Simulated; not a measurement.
**Calcium, diamond: HSE06 at the PBE geometry**

How do the levels change when part of the exchange is made exact, and what does it cost? Spin polarisation is left out. The geometry was relaxed under PBE beforehand and is kept. Exact exchange is dear, so the k-mesh is coarse, and PBE is run on the same mesh for comparison.

Program: an electronic-structure code. Level of theory: DFT, plane waves (420 eV) with PBE-made PAW files, scalar-relativistic; functionals as named at each step. These are calculated values, not measurements.

## (1) The starting structure

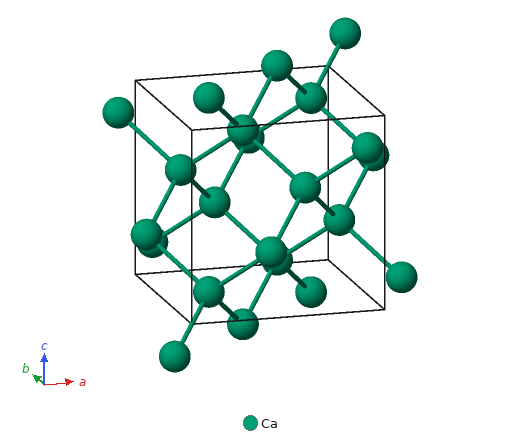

The structure, seen slightly off an axis (calcium teal). The conventional cell is drawn; the run uses a primitive one. Any atoms on the faces are drawn again on the opposite ones, and bonded neighbours outside are added.

Structure file:

```xyz
2
Lattice="0.0000 4.2889 4.2889 4.2889 0.0000 4.2889 4.2889 4.2889 0.0000" Properties=species:S:1:pos:R:3 pbc="T T T"
Ca    1.0722    1.0722    1.0722
Ca    7.5055    7.5055    7.5055
```

## (2) PBE, coarse mesh

The run with PBE.

Contents of input.yaml:

```yaml
crystal:
  lattice:
    - [0.0, 4.2888792936, 4.2888792936]
    - [4.2888792936, 0.0, 4.2888792936]
    - [4.2888792936, 4.2888792936, 0.0]
  atoms:
    - { symbol: Ca, position: [0.125, 0.125, 0.125] }
    - { symbol: Ca, position: [0.875, 0.875, 0.875] }
hamiltonian:
  xc: pbe
  pseudopotentials:
    kind: paw
    paw:
      Ca: "pseudopotentials/Ca.paw"
basis:
  ecutwfc: 420
  fft_grid_basis: typed
kpoints:
  mp_grid: { grid: [4, 4, 4], shift: [0, 0, 0] }
magnetization:
  spin_polarized: false
scf:
  occupations: { method: fermi_dirac, width: 0.1 }
```

Command:

```console
$ dft run input.yaml --threads 4 --pin off --max-ram 8192MiB --backend cpu --events-out ev --progress --plain --runs-dir out
```

The program printed (excerpt; [...] marks lines left out):

```text
Warning: RAYON_NUM_THREADS=4 ignored (pool sized by the plan → 4); use --threads N
[...]
Pseudopotentials: kind: paw
Pseudopotential: Ca, paw, valence charge 10, recommended cutoff 420 eV (normal), <dir>
Functional definition: PBE
[...]
Crystal: 2 atoms, lattice volume = 157.783 Å³
Basis set: ecut = 420 eV, 3119 PW (Γ)
Bands: 14, of which v1, the nominal top of the filled ones, is band 10 counted from 1 (9 counted from 0)
Symmetry: 48 space group operations
Space group: Fd-3m (ITA 227), of the structure as read, at distance tolerance 5.4e-5 Å
k-points: 8 of 64
[...]
SCF iter   1: F=—  HF=-3631.672500 eV  |F-HF|=—  |Δ(HF+E_count)|=         —  Δρ=2.19e-3  dr2=3.20e-2  ethr=1.77e-3  ⟨swp⟩=6.5  Hψ=683  notcnv=0
[...]
SCF iter   6: F=-3631.671723 eV  HF=-3631.671723 eV  |F-HF|=6.86e-9  |Δ(HF+E_count)|=   1.03e-6  Δρ=1.87e-6  dr2=4.77e-9  ethr=5.00e-10  ⟨swp⟩=3.0  Hψ=275  notcnv=0
[...]
SCF converged after 6 iterations
Free energy (F): -3631.671723 eV
[...]
E sigma→0 (E₀):  -3631.612175 eV
Entropy (-TS):   -0.119097 eV (-59.548 meV/atom)
Fermi energy:    1.553469 eV
[...]
```

Wall time 0.32 s (4 threads of Intel Xeon 6975P-C (Granite Rapids), shared host); peak memory 0.41 GiB.

## (3) HSE06, coarse mesh

The run with HSE06.

input.yaml: that of step 2 with these lines changed.

```diff
@@ -9,3 +9,3 @@
 hamiltonian:
-  xc: pbe
+  xc: hse06
   pseudopotentials:
```

Command:

```console
$ dft run input.yaml --threads 4 --pin off --max-ram 8192MiB --backend cpu --events-out ev --progress --plain --runs-dir out
```

The program printed (excerpt; [...] marks lines left out):

```text
Warning: RAYON_NUM_THREADS=4 ignored (pool sized by the plan → 4); use --threads N
[...]
Pseudopotentials: kind: paw
Pseudopotential: Ca, paw, valence charge 10, recommended cutoff 420 eV (normal), <dir>
Functional definition: HSE06
[...]
Crystal: 2 atoms, lattice volume = 157.783 Å³
Basis set: ecut = 420 eV, 3119 PW (Γ)
Bands: 14, of which v1, the nominal top of the filled ones, is band 10 counted from 1 (9 counted from 0)
Symmetry: 48 space group operations
Space group: Fd-3m (ITA 227), of the structure as read, at distance tolerance 5.4e-5 Å
k-points: 8 of 64
[...]
SCF iter   1: F=—  HF=-3631.673464 eV  |F-HF|=—  |Δ(HF+E_count)|=         —  Δρ=2.15e-3  dr2=3.04e-2  ethr=1.77e-3  ⟨swp⟩=17.0  Hψ=734  notcnv=1
[...]
Frozen-core exchange: fock
[...]
SCF 2 stopped early in 7 iterations: F = -3633.209792 eV  dr2 = 8.22e-6
hybrid outer 1: dexx = +2.177e-2 eV, tail = 7.10e-5 eV
[...]
Frozen-core exchange: fock
[...]
SCF iter   3: F=-3633.210033 eV  HF=-3633.210033 eV  |F-HF|=1.12e-8  |Δ(HF+E_count)|=   1.47e-6  Δρ=5.58e-6  dr2=7.12e-8  ethr=2.07e-10  ⟨swp⟩=3.0  Hψ=625  notcnv=0  defer=1
[...]
hybrid outer 2: dexx = +2.257e-5 eV, tail = 1.89e-7 eV, Δε = 3.39e-3 eV (about 1.65e-4 eV left of the loop's levels)
hybrid SCF converged: 2 outer / 10 inner (+9 warm-up), last move |dexx| = 2.26e-5 eV, tail = 1.89e-7 eV
Stability not checked: this state was not tested for a lower state beside it, because the functional holds exact exchange (a hybrid, or Hartree-Fock), whose exchange loop this test does not read (fock_operator; see scf.lower_state_search)
Free energy (F): -3633.210034 eV
Frozen-core exchange: fock
[...]
E sigma→0 (E₀):  -3633.164392 eV
Entropy (-TS):   -0.091285 eV (-45.642 meV/atom)
Fermi energy:    1.676118 eV
[...]
--- Band table (eV; the first three rows and the last of 8) ---
  k-point 0: bands = ["-45.3332", "-45.3167", "-24.8071", "-24.8071", "-24.8071", "-24.7433", "-24.7433", "-24.7433", "-2.0264", "2.7081", "2.7081", "2.7081", "3.1199", "3.1199"]
[...]
```

Wall time 6 s (4 threads of Intel Xeon 6975P-C (Granite Rapids), shared host); peak memory 1.5 GiB.

## (4) Side by side

| functional | gap on the mesh | Fermi energy (eV) | SCF cycles | exchange loops | CPU time |
| --- | --- | --- | --- | --- | --- |
| PBE | none (levels filled in part) | 1.553 | 6 | - | 0.84 s |
| HSE06 | none (levels filled in part) | 1.676 | 19 | 2 | 21 s |

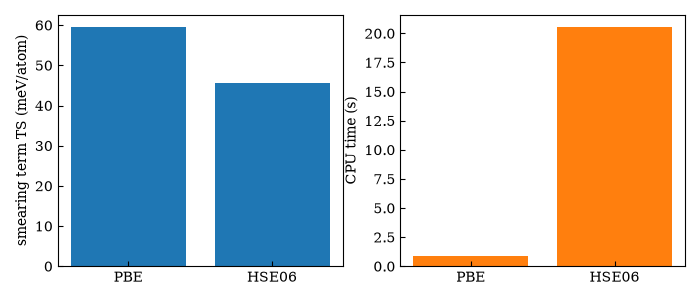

Smearing term and CPU time by functional.

## (5) What came out

| quantity | value |
| --- | --- |
| PBE: gap | none (levels filled in part) |
| HSE06: gap | none (levels filled in part) |
| HSE06: SCF cycles, exchange loops | 19, 2 |
| HSE06: CPU time over that of PBE | 24 |
| HSE06: relative to fcc | +1024 meV/atom |

In words: Neither PBE nor HSE06 shows a clean gap on this mesh. The hybrid took 24 times as much CPU time as PBE on the same settings. HSE06 needed 2 outer loops of the exchange operator. To compare with dense-mesh energies, the change of PBE from this mesh and smearing to its dense run (-7.5 meV/atom, from a run not shown) is added. Under HSE06 it lies 1024 meV/atom above fcc (computed apart in the same way); on such meshes a few tens of meV are uncertain for metals. Absolute energies differ from functional to functional, by eV per atom at times, and say nothing by themselves.
